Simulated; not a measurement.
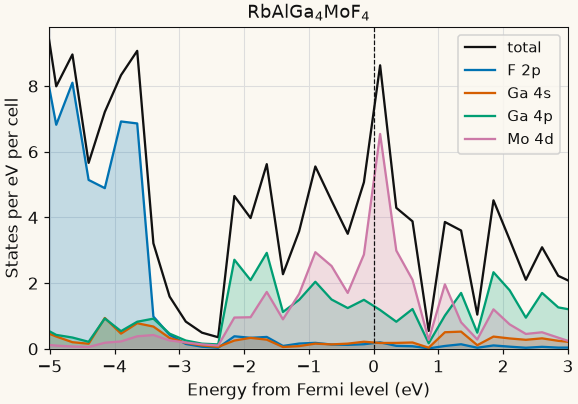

Density of states of RbAlGa₄MoF₄ (interface cell), 11 atoms in the cell. Level of theory: DFT with r2SCAN, PAW plane waves, no spin polarisation, 5×3×3 k mesh, 500 eV cutoff. Energies are counted from the Fermi level. The partial curves are projected on Löwdin-orthogonalised atomic shells.

It is a metal. The density of states at the Fermi level is about 6.9 per eV and cell (mean within 0.25 eV), or 0.62 per atom. By projected weight, the states within 0.3 eV of the Fermi level are Mo 4d (70 %) and Ga 4p (20 %). Over the range shown, the centre of the Mo 4d weight lies 0.2 eV below the Fermi level, and about 50 % of the shell is filled.

This magnetic state lies 87 meV an atom above the lowest one found. The atoms aren't at rest in this cell (largest force 6.3 eV/Å), so the relaxed material can differ.

The run behind this (11 atoms in its input) took 25 s of wall time on 2 threads (processor not recorded). Command: `dft run input.yaml --threads 2 --pin off --max-ram 5120MiB --backend cpu --events-out ev --progress --plain --runs-dir out`. The program was a development build.
